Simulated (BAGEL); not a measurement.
**SiHF (SMILES F[SiH]): HF/6-31G(d) (density fitting with qzvpp-jkfit, spherical functions)**

What is the vertical electron affinity of SiHF at HF/6-31G* (density fitting with qzvpp-jkfit, spherical functions)? 

The results are computed with BAGEL 1.2.2.

2 further runs of the same task are left out: 2 set aside as unsound or not needed.

### 1 The system as given

SiHF: 3 atoms, total charge 0, spin state singlet. SMILES: `F[SiH]`. Geometry: relaxed at PBE0-D4/def2-TZVP.

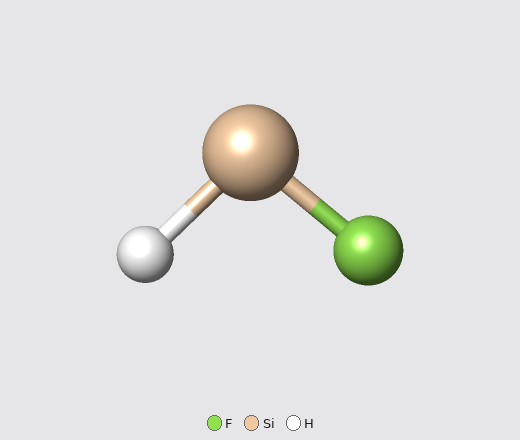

The structure, seen from a chosen angle (fluorine green, silicon light orange, hydrogen white).

### 2 A single-point energy at HF/6-31G(d) (density fitting with qzvpp-jkfit, spherical functions)

The input, hf.json:

```json
{ "bagel" : [

{
  "title" : "molecule",
  "basis" : "6-31gs.json",
  "df_basis" : "qzvpp-jkfit",
  "angstrom" : "true",
  "geometry" : [
    { "atom" : "F", "xyz" : [      -1.090200,       0.024400,      -0.602300 ] },
    { "atom" : "Si", "xyz" : [       0.186800,       0.629400,       0.173800 ] },
    { "atom" : "H", "xyz" : [       0.892400,      -0.718600,       0.415300 ] }
  ]
},

{
  "title" : "hf"
},

{
  "title" : "print",
  "file" : "orbitals.molden",
  "orbitals" : "true"
}

]}
```

The basis set 6-31G* is read from a file made from the Basis Set Exchange's data (not shown).

Run with:

```bash
BAGEL_NUM_THREADS=1 BAGEL hf.json > hf.out
```

The program printed:

```text
* using 1 threads per process

  ===============================================================
  ===============================================================

  *** Geometry ***

  { "atom" : "F", "xyz" : [     -2.060179,      0.046109,     -1.138182 ] },
  { "atom" : "Si", "xyz" : [      0.353001,      1.189394,      0.328434 ] },
  { "atom" : "H", "xyz" : [      1.686392,     -1.357957,      0.784803 ] },

  Number of auxiliary basis functions:      223

  Since a DF basis is specified, we compute 2- and 3-index integrals:
    o Being stored without compression. Storage requirement is 0.002 GB

  Number of basis functions:       34
  Number of electrons      :       24

    * METHOD: MOLECULE                             0.03

  *** RHF ***

  === Nuclear Repulsion ===
    48.1945753490

      * DIIS with orbital gradients will be used.

  === RHF iteration (6-31gs.json) ===
      0       -388.80948531          0.03424226           0.00
      1       -388.87993348          0.02413274           0.00
      2       -388.92865133          0.00143911           0.00
      3       -388.92929004          0.00029397           0.00
      4       -388.92932405          0.00008231           0.00
      5       -388.92932676          0.00001864           0.00
      6       -388.92932685          0.00000451           0.00
      7       -388.92932686          0.00000136           0.00
      8       -388.92932686          0.00000038           0.00
      9       -388.92932686          0.00000007           0.00
     10       -388.92932686          0.00000001           0.00
     11       -388.92932686          0.00000000           0.00
    * SCF iteration converged.

    * Permanent dipole moment:
           (   -0.388470,    -0.079464,    -0.224448) a.u.

    * METHOD: HF                                   0.08

    * METHOD: PRINT                                0.00

  ===============================================================
```

It took 0.28 s on 1 thread of Arm Neoverse V2, shared host.

### 3 The doublet anion at the same level

The input, input.json:

```json
{ "bagel": [

{
  "title": "molecule",
  "basis": "6-31gs.json",
  "df_basis": "qzvpp-jkfit",
  "angstrom": "true",
  "geometry": [
    { "atom": "F", "xyz": [   -1.090200,    0.024400,   -0.602300 ] },
    { "atom": "Si", "xyz": [    0.186800,    0.629400,    0.173800 ] },
    { "atom": "H", "xyz": [    0.892400,   -0.718600,    0.415300 ] }
  ]
},
{
  "title": "uhf",
  "charge": -1,
  "nopen": 1
},
{
  "title": "print",
  "file": "orbitals.molden",
  "orbitals": "true"
}

]}
```

The basis set 6-31G* is read from a file made from the Basis Set Exchange's data (not shown).

Run with:

```bash
BAGEL_NUM_THREADS=1 BAGEL input.json > input.out
```

The program printed:

```text
* using 1 threads per process

  ===============================================================
  ===============================================================

  *** Geometry ***

  { "atom" : "F", "xyz" : [     -2.060179,      0.046109,     -1.138182 ] },
  { "atom" : "Si", "xyz" : [      0.353001,      1.189394,      0.328434 ] },
  { "atom" : "H", "xyz" : [      1.686392,     -1.357957,      0.784803 ] },

  Number of auxiliary basis functions:      223

  Since a DF basis is specified, we compute 2- and 3-index integrals:
    o Being stored without compression. Storage requirement is 0.002 GB

  Number of basis functions:       34
  Number of electrons      :       24

    * METHOD: MOLECULE                             0.03

  *** Open-shell HF ***

  === Nuclear Repulsion ===
    48.1945753490

      * DIIS with orbital gradients will be used.

  === UHF iteration (6-31gs.json) ===
      0       -388.80159135          0.06417520           0.01
      1       -388.88049594          0.04189479           0.01
      2       -388.90713008          0.02494212           0.01
      3       -388.92172585          0.00095660           0.01
      4       -388.92191748          0.00020356           0.01
      5       -388.92194077          0.00005990           0.01
      6       -388.92194530          0.00001867           0.01
      7       -388.92194637          0.00000851           0.01
      8       -388.92194689          0.00000364           0.01
      9       -388.92194706          0.00000229           0.01
     10       -388.92194713          0.00000142           0.01
     11       -388.92194718          0.00000053           0.01
     12       -388.92194718          0.00000019           0.01
     13       -388.92194718          0.00000008           0.01
     14       -388.92194718          0.00000003           0.01
     15       -388.92194718          0.00000002           0.01
     16       -388.92194718          0.00000001           0.01
    * SCF iteration converged.

    * S^2 (UHF) is 0.7641

    * Permanent dipole moment:
           (    0.515289,     0.390585,     0.329477) a.u.

    * METHOD: UHF                                  0.17

    * METHOD: PRINT                                0.00

  ===============================================================
```

Run time: 0.36 s. Hardware: 1 thread of Arm Neoverse V2, shared host.

### 4 Summary of results

At HF/6-31G* (density fitting with qzvpp-jkfit, spherical functions):

```
                                         quantity          value
                       singlet SiHF: total energy  -388.92933 Eh
                      singlet SiHF: dipole moment         1.16 D
                        singlet SiHF: HOMO energy       -9.47 eV
                        singlet SiHF: LUMO energy        0.69 eV
                      singlet SiHF: HOMO–LUMO gap       10.16 eV
                      doublet anion: total energy  -388.92195 Eh
                              doublet anion: ⟨S²⟩          0.764
vertical electron affinity (to the doublet anion)      -0.201 eV
```

In words: The anion lies 0.20 eV (4.6 kcal/mol) above the neutral: the electron isn't bound at this level, and such a value depends on the basis. Without diffuse functions anions come out too high. Hartree–Fock misses the correlation that binds many anions.
